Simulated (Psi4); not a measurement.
# Run report: BH₄O (charge −1), excited-state calculation (part 1 of 4)

- system: BH₄O, charge −1
- method: TDDFT (B3LYP)/cc-pVTZ-DK, RKS, sfX2C (Psi4 1.11)

The geometry comes from this level: GFN2-xTB.

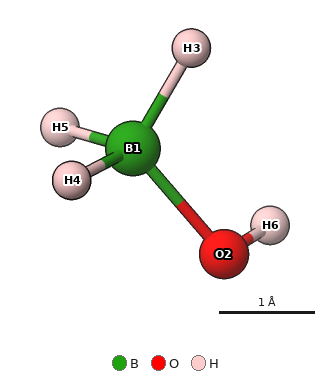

Figure 1. The input geometry (ball-and-stick view, seen at a tilt; atoms are numbered from 1 in the order of the input). Bond lengths as drawn: B–H 1.22 to 1.25 Å, B–O 1.51 Å and H–O 0.96 Å.

### Input file (bh4o.in)
```
memory 1600 mb

molecule geom {
  -1 1
  B
  O 1 1.505544
  H 1 1.246866 2 110.79883
  H 1 1.218351 3 109.7335 2 119.21777
  H 1 1.246525 4 109.76027 3 -118.18543
  H 2 0.957322 1 105.37986 4 179.97447
  symmetry c1
  no_reorient
  no_com
}

set basis cc-pVTZ-DK
set scf_type df
set tdscf_states 3
set tdscf_tda false
set tdscf_triplets only
set level_shift 5.0
set d_convergence 1e-05
set maxiter 60
set relativistic x2c

e_tot = energy('td-b3lyp')
print_variables()
```

Machine: 1 thread of Intel Xeon (Granite Rapids), 64 GiB of memory available, shared host.

Command:
```bash
psi4 -i bh4o.in -o bh4o.out -n 1
```

### Log
```
Psi4 1.11 release

Relativistic analytic gradients are not implemented yet, re-routing to finite differences.

   => Loading Basis Set <=

    Name: CC-PVTZ-DK
    Role: ORBITAL
    Keyword: BASIS

         ---------------------------------------------------------
                                   SCF
                              RKS Reference
                        1 Threads,   1525 MiB Core
         ---------------------------------------------------------

  ==> Geometry <==

    Molecular point group: c1
    Full point group: C1

    Geometry (in Angstrom), charge = -1, multiplicity = 1:

       Center              X                  Y                   Z               Mass
    ------------   -----------------  -----------------  -----------------  -----------------
         B           -0.026336745621    -0.015356211946    -0.792053830367    11.009305360000
         O           -0.026336745621    -0.015356211946     0.713490169633    15.994914619570
         H           -0.026336745621     1.150255181171    -1.234800826054     1.007825032230
         H           -1.027231310341    -0.598693419929    -1.169289739710     1.007825032230
         H            0.987897865372    -0.589172025614    -1.234646353431     1.007825032230
         H            0.771351484027     0.449073080033     0.967388442011     1.007825032230

  Running in c1 symmetry.

  Rotational constants: A =      3.45194  B =      0.74846  C =      0.72287 [cm^-1]
  Rotational constants: A = 103486.45733  B =  22438.41118  C =  21671.05178 [MHz]
  Nuclear repulsion =   33.272250106991066

  Charge       = -1
  Multiplicity = 1
  Electrons    = 18
  Nalpha       = 9
  Nbeta        = 9

  ==> Algorithm <==

  SCF Algorithm Type is DF.
  DIIS enabled.
  MOM disabled.
  Fractional occupation disabled.
  Guess Type is SAD.
  Energy threshold   = 1.00e-06
  Density threshold  = 1.00e-05
  Integral threshold = 1.00e-12

  ==> Primary Basis <==

  Basis Set: CC-PVTZ-DK
    Blend: CC-PVTZ-DK
    Number of shells: 44
    Number of basis functions: 116
    Number of Cartesian functions: 130
    Spherical Harmonics?: true
    Max angular momentum: 3

  ==> DFT Potential <==

   => LibXC <=

    Version 7.1.2

   => Composite Functional: B3LYP <=

    B3LYP Hyb-GGA Exchange-Correlation Functional

    Deriv               =              1
    GGA                 =           TRUE
    Meta                =          FALSE

    Exchange Hybrid     =           TRUE
    MP2 Hybrid          =          FALSE

   => Exchange Functionals <=

    0.0800   Slater exchange
    0.7200         Becke 88

   => Exact (HF) Exchange <=

    0.2000               HF

   => Correlation Functionals <=

    0.1900   Vosko, Wilk & Nusair (VWN5_RPA)
    0.8100   Lee, Yang & Parr

   => LibXC Density Thresholds  <==

    XC_HYB_GGA_XC_B3LYP:  1.00E-15

   => Molecular Quadrature <=

    Radial Scheme          =       TREUTLER
    Pruning Scheme         =           NONE
    Nuclear Scheme         =       TREUTLER

    Blocking Scheme        =         OCTREE
    BS radius alpha        =              1
    Pruning alpha          =              1
    Radial Points          =             75
    Spherical Points       =            302
    Total Points           =         131245
    Total Blocks           =           1038
    Max Points             =            256
    Max Functions          =            116
    Weights Tolerance      =       1.00E-15

   => Loading Basis Set <=

    Name: (CC-PVTZ-DK AUX)
    Role: JKFIT
    Keyword: DF_BASIS_SCF

   => Loading Basis Set <=

    Name: (CC-PVTZ-DK AUX)
    Role: DECON
    Keyword: BASIS_RELATIVISTIC

  ==> Integral Setup <==

  DFHelper Memory: AOs need 0.026 GiB; user supplied 0.721 GiB.
  SCF_SUBTYPE=INCORE selected. In-core MEM_DF algorithm will be used.
  Using in-core AOs.

  ==> MemDFJK: Density-Fitted J/K Matrices <==

    J tasked:                   Yes
    K tasked:                   Yes
    wK tasked:                   No
    Memory [MiB]:               738
    Algorithm:                 Core
    Schwarz Cutoff:           1E-12
    Mask sparsity (%):       0.0000
    Fitting Condition:        1E-10

   => Auxiliary Basis Set <=

  Basis Set: (CC-PVTZ-DK AUX)
    Blend: DEF2-UNIVERSAL-JKFIT
    Number of shells: 74
    Number of basis functions: 224
    Number of Cartesian functions: 262
    Spherical Harmonics?: true
    Max angular momentum: 4

  Cached 100.0% of DFT collocation blocks in 0.397 [GiB].

 OEINTS: Using relativistic (X2C) overlap, kinetic, and potential integrals.
         ------------------------------------------------------------
         Spin-Free X2C Integrals at the One-Electron Level (SFX2C-1e)
         ------------------------------------------------------------

  ==> X2C Options <==

    Computational Basis: CC-PVTZ-DK
    X2C Basis: (CC-PVTZ-DK AUX)
    The X2C Hamiltonian will be computed in the X2C Basis

    Comparing only 116 out of 148 elements of H_Dirac

    The 1-norm of |H_X2C - H_Dirac| is: 17.401610305166

    WARNING: The X2C and Dirac Hamiltonians have substatially different eigenvalues!
             This is probably caused by the recontraction of the basis set.

  Minimum eigenvalue in the overlap matrix is 1.6800500121E-03.
  Reciprocal condition number of the overlap matrix is 2.6911006953E-04.
    Using symmetric orthogonalization.

  ==> Pre-Iterations <==

  SCF Guess: Superposition of Atomic Densities via on-the-fly atomic UHF (no occupation information).

   -------------------------
    Irrep   Nso     Nmo
   -------------------------
     A        116     116
   -------------------------
    Total     116     116
   -------------------------

  ==> Iterations <==

                           Total Energy        Delta E     RMS |[F,P]|

   @DF-RKS iter SAD:  -101.91749183493776   -1.01917e+02   0.00000e+00
   @DF-RKS iter   1:  -102.26195646137654   -3.44465e-01   7.42068e-03 DIIS/ADIIS
   @DF-RKS iter   2:  -101.64814511937696    6.13811e-01   1.26960e-02 DIIS/ADIIS/SHIFT
   @DF-RKS iter   3:  -101.88130810028630   -2.33163e-01   1.08231e-02 DIIS/ADIIS/SHIFT
   @DF-RKS iter   4:  -102.05640817391574   -1.75100e-01   9.28997e-03 DIIS/ADIIS
   @DF-RKS iter   5:  -102.62199398299595   -5.65586e-01   4.60629e-04 DIIS/ADIIS
   @DF-RKS iter   6:  -102.62351045767552   -1.51647e-03   1.26191e-04 DIIS/ADIIS
   @DF-RKS iter   7:  -102.62361332986778   -1.02872e-04   3.42059e-05 DIIS
   @DF-RKS iter   8:  -102.62362088764093   -7.55777e-06   3.49799e-06 DIIS
   @DF-RKS iter   9:  -102.62362099166801   -1.04027e-07   5.54920e-07 DIIS
  Energy and wave function converged.

  ==> Post-Iterations <==

   Electrons on quadrature grid:
      Ntotal   =   18.0000091786 ; deviation = 9.179e-06

    Orbital Energies [Eh]
    ---------------------

    Doubly Occupied:

       1A    -18.876124     2A     -6.470972     3A     -0.736539
       4A     -0.279964     5A     -0.202092     6A     -0.115455
       7A     -0.113958     8A     -0.049154     9A     -0.011032

    Virtual:

      10A      0.231854    11A      0.311152    12A      0.311272
      13A      0.336159    14A      0.336954    15A      0.374476
      16A      0.375926    17A      0.535740    18A      0.559719
      19A      0.596048    20A      0.603907    21A      0.629692
      22A      0.670782    23A      0.672846    24A      0.730413
      25A      0.787462    26A      0.829575    27A      0.834587
      28A      0.936350    29A      0.983895    30A      1.011891
      31A      1.033601    32A      1.068838    33A      1.090065
      34A      1.171181    35A      1.185243    36A      1.238520
      37A      1.356349    38A      1.443850    39A      1.476894
      40A      1.524060    41A      1.536104    42A      1.579092
      43A      1.662886    44A      1.668400    45A      1.742002
      46A      1.887324    47A      1.924405    48A      1.962457
      49A      1.985712    50A      2.045795    51A      2.070802
      52A      2.151589    53A      2.207133    54A      2.254770
      55A      2.301965    56A      2.348744    57A      2.370028
      58A      2.579790    59A      2.593830    60A      2.648831
      61A      2.744903    62A      2.796550    63A      2.849322
      64A      2.915217    65A      3.095094    66A      3.120968
      67A      3.247513    68A      3.498294    69A      3.508415
      70A      3.527040    71A      3.567331    72A      3.608743
      73A      3.736846    74A      3.865402    75A      3.870461
      76A      3.890727    77A      4.012151    78A      4.039347
      79A      4.066829    80A      4.142332    81A      4.164022
      82A      4.193979    83A      4.202801    84A      4.260307
      85A      4.288736    86A      4.391733    87A      4.398706
      88A      4.423289    89A      4.484708    90A      4.507673
      91A      4.671247    92A      4.744385    93A      4.764012
      94A      4.787034    95A      4.858141    96A      4.958929
      97A      5.002877    98A      5.039026    99A      5.069651
     100A      5.117742   101A      5.188820   102A      5.369313
     103A      5.747972   104A      5.797805   105A      5.891786
     106A      5.955240   107A      6.721546   108A      6.766995
     109A      6.898649   110A      6.904440   111A      7.027096
     112A      7.065117   113A      7.282453   114A      7.563367
     115A     10.758909   116A     11.799072

    Final Occupation by Irrep:
              A
    DOCC [     9 ]
    NA   [     9 ]
    NB   [     9 ]

  @DF-RKS Final Energy:  -102.62362099166801

   => Energetics <=

    Nuclear Repulsion Energy =             33.2722501069910663
    One-Electron Energy =                -209.6993016160689081
    Two-Electron Energy =                  85.4599323266351973
    DFT Exchange-Correlation Energy =     -11.6565018092253627
    Empirical Dispersion Energy =           0.0000000000000000
    VV10 Nonlocal Energy =                  0.0000000000000000
    Total Energy =                       -102.6236209916680053

Computation Completed

Properties will be evaluated at   0.000000,   0.000000,   0.000000 [a0]

Properties computed using the SCF density matrix

 Multipole Moments:

 ------------------------------------------------------------------------------------
     Multipole            Electronic (a.u.)      Nuclear  (a.u.)        Total (a.u.)
 ------------------------------------------------------------------------------------

 L = 1.  Multiply by 2.5417464519 to convert [e a0] to [Debye]
 Dipole X            :         -0.2939101            0.6865443            0.3926342
 Dipole Y            :         -0.1723433            0.4003046            0.2279613
 Dipole Z            :          2.9397739           -1.7455330            1.1942409
 Magnitude           :                                                    1.2776304

 ------------------------------------------------------------------------------------

	total time  =          4 seconds =       0.07 minutes

******************************************************************************************
**********                               WARNING                                **********
**********       The names of excited state variables changed between 1.5       **********
**********     and 1.6. For a quick solution, remove the symmetry specifier     **********
**********   from the variable name. For full details, see 'Notes on Psivars'   **********
**********                        in the documentation.                         **********
******************************************************************************************

         ---------------------------------------------------------
                         TDSCF excitation energies
         ---------------------------------------------------------

  ==> Options <==

     Residual threshold  : 1.0000e-04
     Initial guess       : denominators
     Reference           : RHF
     Solver type         : RPA (Hamiltonian)

  ==> Requested Excitations <==

      3 triplet states with A symmetry

  ==> Seeking the lowest 3 triplet states with A symmetry

                        Generalized Hamiltonian Solver

  ==> Options <==

    Max number of iterations        = 60
    Eigenvector tolerance           = 1.0000e-04
    Max number of expansion vectors = 600

  => Iterations <=
                              Max[D[value]]     Max[|R|]   # vectors
  HamiltonianSolver iter   1:   2.70009e-01  9.42222e-02     12
  HamiltonianSolver iter   2:   5.94530e-03  4.53801e-02     18
  HamiltonianSolver iter   3:   6.03795e-04  1.83339e-02     24
  HamiltonianSolver iter   4:   5.50410e-05  7.46517e-03     30
  HamiltonianSolver iter   5:   7.20072e-06  2.65137e-03     36
  HamiltonianSolver iter   6:   7.55246e-07  8.63932e-04     42
  HamiltonianSolver iter   7:   5.75253e-08  2.50483e-04     46
  HamiltonianSolver iter   8:   5.02027e-09  7.68755e-05     48      Converged

******************************************************************************************
**********                               WARNING                                **********
**********  Length-gauge rotatory strengths are **NOT** gauge-origin invariant  **********
******************************************************************************************

                                    Excitation Energy         Total Energy        Oscillator Strength             Rotatory Strength
     #   Sym: GS->ES (Trans)        au              eV              au          au (length)    au (velocity)    au (length)    au (velocity)
    ---- -------------------- --------------- --------------- --------------- --------------- --------------- --------------- ---------------
     1        A->A (3 A)       0.18405         5.00819        -102.43957       0.0000          0.0000          0.0000         -0.0000
     2        A->A (3 A)       0.22991         6.25611        -102.39371       0.0000          0.0000          0.0000         -0.0000
     3        A->A (3 A)       0.26340         7.16738        -102.36022       0.0000          0.0000          0.0000         -0.0000

Contributing excitations and de-excitations
Only contributions with abs(coeff) > 1.00e-01 will be printed:

Excited State    1 (3 A):   0.18405 au   247.56 nm f = 0.0000
  Sums of squares: Xssq =  1.001051e+00; Yssq =  1.050626e-03; Xssq - Yssq =  1.000000e+00
      7a  ->  10a     0.120924 ( 1.462%)
      9a  ->  10a    -0.988747 (97.762%)

Excited State    2 (3 A):   0.22991 au   198.18 nm f = 0.0000
  Sums of squares: Xssq =  1.001061e+00; Yssq =  1.060920e-03; Xssq - Yssq =  1.000000e+00
      6a  ->  10a     0.132803 ( 1.764%)
      8a  ->  10a     0.982994 (96.628%)

Excited State    3 (3 A):   0.26340 au   172.98 nm f = 0.0000
  Sums of squares: Xssq =  1.001966e+00; Yssq =  1.966000e-03; Xssq - Yssq =  1.000000e+00
      7a  ->  10a    -0.252437 ( 6.372%)
      9a  ->  11a     0.425915 (18.140%)
      9a  ->  12a     0.838711 (70.344%)
      9a  ->  16a    -0.126174 ( 1.592%)

******************************************************************************************
**********                               WARNING                                **********
**********       The names of excited state variables changed between 1.5       **********
**********     and 1.6. For a quick solution, remove the symmetry specifier     **********
**********   from the variable name. For full details, see 'Notes on Psivars'   **********
**********                        in the documentation.                         **********
******************************************************************************************
```

The Psi4 run behind this (6 atoms in its input) took 21 s of wall time on one thread of Intel Xeon 6975P-C (Granite Rapids). The machine was shared with other jobs.
